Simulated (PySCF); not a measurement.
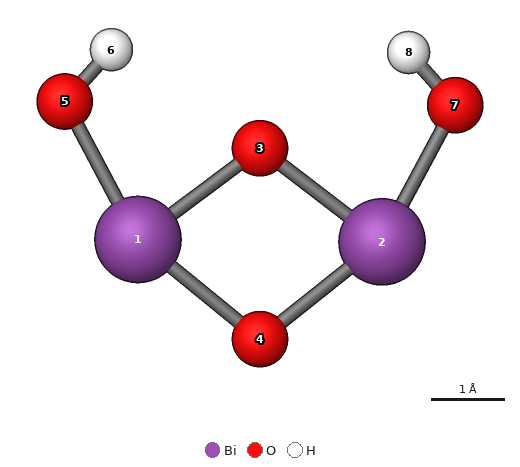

The input geometry (ball-and-stick view, seen on its broad side; atoms are numbered from 1 in the order of the input). Sticks mark near contacts.

Single-point calculation of Bi$_{2}$H$_{2}$O$_{4}$

Bi$_{2}$H$_{2}$O$_{4}$ (Bi2(O)2(OH)2), computed with RKS B3LYP, Bi def2-SVP with ECP60, O def2-SVP, H def2-SVP; non-relativistic Hamiltonian with a scalar-relativistic core potential; density fitting (PySCF 2.14.0).

It belongs to a series of runs on one base structure; here: the relaxed geometry in its symmetry frame.

**Input**
```python
mol = gto.M(atom='''
Bi    -0.13412     0.00000     1.69224
Bi    -0.13412    -0.00000    -1.69224
O      1.14796     0.00000     0.00000
O     -1.50000     0.00000     0.00000
O      1.77105     0.00000     2.70758
H      2.49632     0.00000     2.06002
O      1.77105    -0.00000    -2.70758
H      2.49632    -0.00000    -2.06002''',
    basis={'Bi': 'def2-SVP', 'O': 'def2-SVP', 'H': 'def2-SVP'},
    ecp={'Bi': 'def2-SVP'},
    charge=0, spin=0)
mf = dft.RKS(mol, xc='B3LYP')
mf.grids.atom_grid = (50, 194)  # f atoms: at least (60, 302), unpruned
mf = mf.density_fit()  # Bi def2-universal-JKFIT, O def2-universal-JKFIT, H def2-universal-JKFIT
mf.conv_tol = 1e-08; mf.max_cycle = 55
mf.kernel(dm0)
```

The script is an equivalent of the set-up of the self-consistent field. The run itself was carried out by a driver, which started from the orbitals of the step before it where there was one and computed the further properties.

Hardware: 2 threads of Arm Neoverse V1, 24 GiB of memory available, shared host.

Launched with:
```bash
OMP_NUM_THREADS=2 python <driver script>
```

**Log**
```
init E= -740.608663501159
  HOMO = -0.152029622040126  LUMO = -0.121347957387432  gap/eV = 0.83489
cycle= 1 E= -730.095200222171  delta_E= 10.5  |g|= 2.12  |ddm|= 3.58
  HOMO = -0.114798799283799  LUMO = -0.100083193521764  gap/eV = 0.40043
cycle= 2 E= -718.055835520112  delta_E=   12  |g|= 5.58  |ddm|= 7.19
  HOMO = -0.335948626618716  LUMO = -0.157984261643781  gap/eV = 4.84266
cycle= 3 E= -729.970927727316  delta_E= -11.9  |g|= 2.38  |ddm|= 6.62
  HOMO = -0.217667065754632  LUMO = -0.146698772083621  gap/eV = 1.93115
cycle= 4 E= -731.026843623947  delta_E= -1.06  |g|= 0.939  |ddm|=  2.1
  HOMO = -0.19766982985325  LUMO = -0.128368334783453  gap/eV = 1.88579
cycle= 5 E= -731.144120587817  delta_E= -0.117  |g|= 0.546  |ddm|= 0.506
  HOMO = -0.225300168494759  LUMO = -0.134618953523514  gap/eV = 2.46756
cycle= 6 E= -731.191984706931  delta_E= -0.0479  |g|= 0.355  |ddm|= 0.42
  HOMO = -0.236908551939139  LUMO = -0.14198804388128  gap/eV = 2.58292
cycle= 7 E= -731.219641841709  delta_E= -0.0277  |g|= 0.117  |ddm|= 0.314
  HOMO = -0.235539539658218  LUMO = -0.138522394886095  gap/eV = 2.63997
cycle= 8 E= -731.222457844574  delta_E= -0.00282  |g|= 0.00706  |ddm|= 0.091
  HOMO = -0.235440886886949  LUMO = -0.138712709372449  gap/eV = 2.63211
cycle= 9 E= -731.222467502064  delta_E= -9.66e-06  |g|= 0.00253  |ddm|= 0.0107
  HOMO = -0.23540273560981  LUMO = -0.138577149672805  gap/eV = 2.63476
cycle= 10 E= -731.222469123539  delta_E= -1.62e-06  |g|= 0.000472  |ddm|= 0.0033
  HOMO = -0.235410767540268  LUMO = -0.138605667665821  gap/eV = 2.63420
cycle= 11 E= -731.222469191843  delta_E= -6.83e-08  |g|= 0.00011  |ddm|= 0.00074
  HOMO = -0.23540874436076  LUMO = -0.138602613589192  gap/eV = 2.63423
cycle= 12 E= -731.222469195356  delta_E= -3.51e-09  |g|= 1.68e-05  |ddm|= 0.000143
  HOMO = -0.235407441880953  LUMO = -0.138602597718055  gap/eV = 2.63419
```

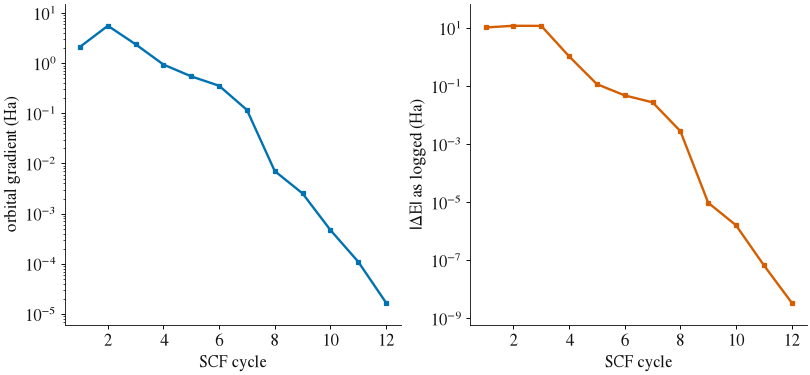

Convergence of the self-consistent field: orbital gradient and size of the energy change against the SCF cycle. The residual comes down, with one marked jump up, by a factor of about 2.5, at step 2.

```
Extra cycle  E= -731.222469194985  delta_E= 3.7e-10  |g|= 4.79e-05  |ddm|= 6.7e-05
converged SCF energy = -731.222469194985
```

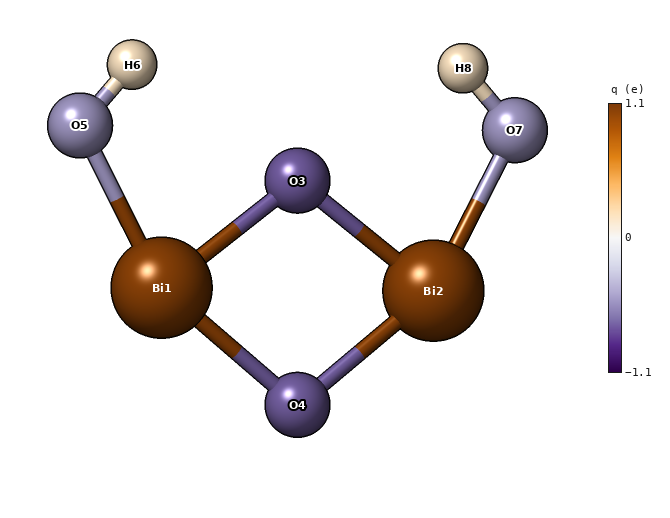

Mulliken charges, as the colour of each atom (ball-and-stick view, seen at a tilt; atoms are numbered from 1 in the order of the input). By element: Bi +1.04, O −0.71 to −0.50 and H +0.17 e.

**Key numbers**

- outcome: converged
- total energy: −731.222469 hartree
- HOMO: −6.41 eV
- LUMO: −3.77 eV
- dipole moment: 1.98 D
- wall time: 3.5 s (CPU time 7.1 s)
- peak memory: 0.88 GiB
